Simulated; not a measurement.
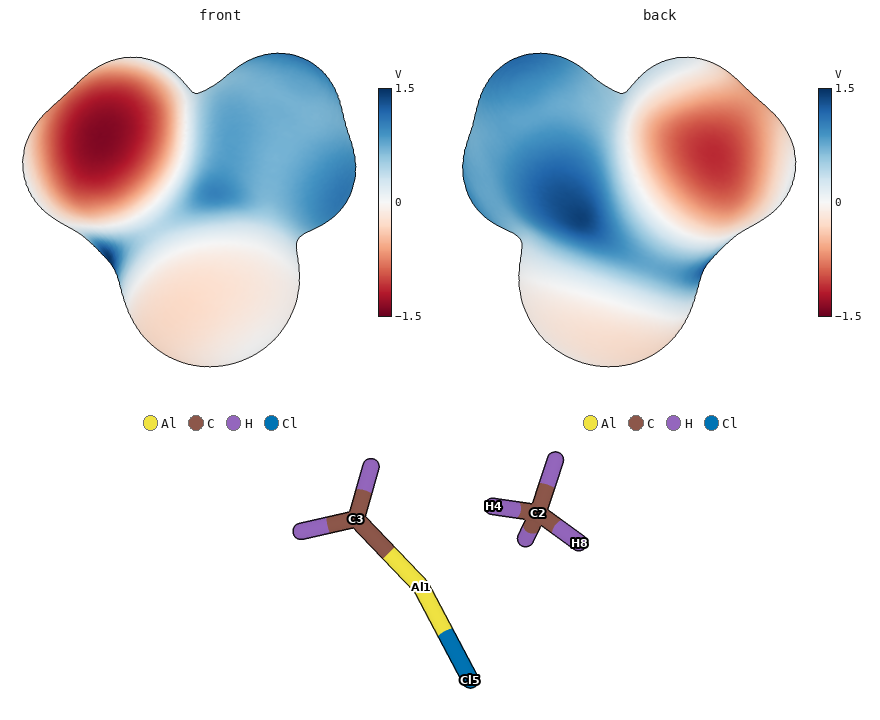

The picture shows: CH2AlCl···CH4. The molecular electrostatic potential painted on the density surface at 0.001 e/bohr³, seen from the front and from behind; the colour scale runs from red (negative) to blue (positive). The bare structure is drawn below in the same view.

The product side of a reaction path; geometry: PBE0-D4/def2-TZVP.

The calculation used RKS PBE0-D4/def2-TZVPP.

```csv
atom,x (Å),y (Å),z (Å)
Al,-1.0754,-0.1657,-0.6421
C,0.9380,1.0720,0.5518
C,-0.6651,-1.8841,-0.3263
H,1.0738,0.2377,-0.1546
Cl,-1.5632,1.5063,-1.7941
H,-0.0693,1.1415,0.9861
H,1.6143,0.8727,1.3820
H,1.1742,2.0102,0.0565
H,-0.0743,-2.1166,0.5572
H,-1.3531,-2.6739,-0.6164
```

**Which sites attract a positive test charge, and which a negative one?**

A positive charge is drawn to the negative regions and a negative charge to the positive ones. The most negative region (about −1.4 V, or −32 kcal/mol for a unit charge) lies over C3, the most positive (about +1.4 V, or +32 kcal/mol for a unit charge) over Al1 and H6.

Timing: a run of the PBE0-D4/def2-TZVPP calculation behind this (10 atoms in its input) needed 3.9 s on 4 threads of Arm Neoverse N1. Command: `dft run in.yaml --threads 4 --pin off --events-out ev --progress --plain --max-ram 9574MiB`. The host was shared with other jobs. The program was a development build.
